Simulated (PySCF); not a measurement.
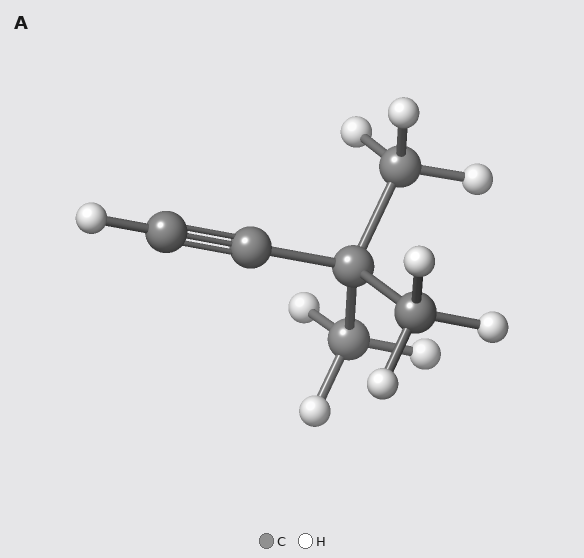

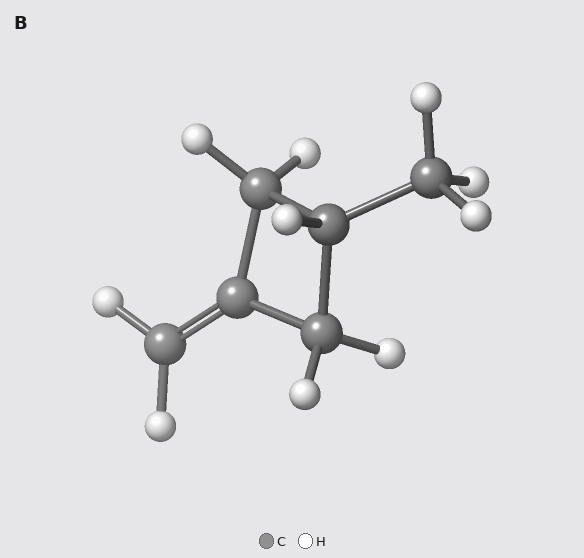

2 stationary structures of one formula. Geometries: PBE0-D3(BJ)/def2-SVP. Electronic energies: PBE0-D3(BJ)/def2-SVP (PySCF 2.14.0), without zero-point energy. No frequency run is at hand to confirm each as a minimum.

Question: Are they conformers, stereoisomers or constitutional isomers?

Answer: They are constitutional isomers of C6H10: A `C#CC(C)(C)C`, B `C=C1CC(C)C1`.

Question: Which structure is the most stable?

Answer: B is lowest; A lies 0.675 eV above it.

Of two timed runs behind this (PBE0-D3(BJ)/def2-SVP geometry optimisation; inputs of 16 atoms), the shorter took 42 s of wall time and the longer 49 s, on one thread (processor not recorded).
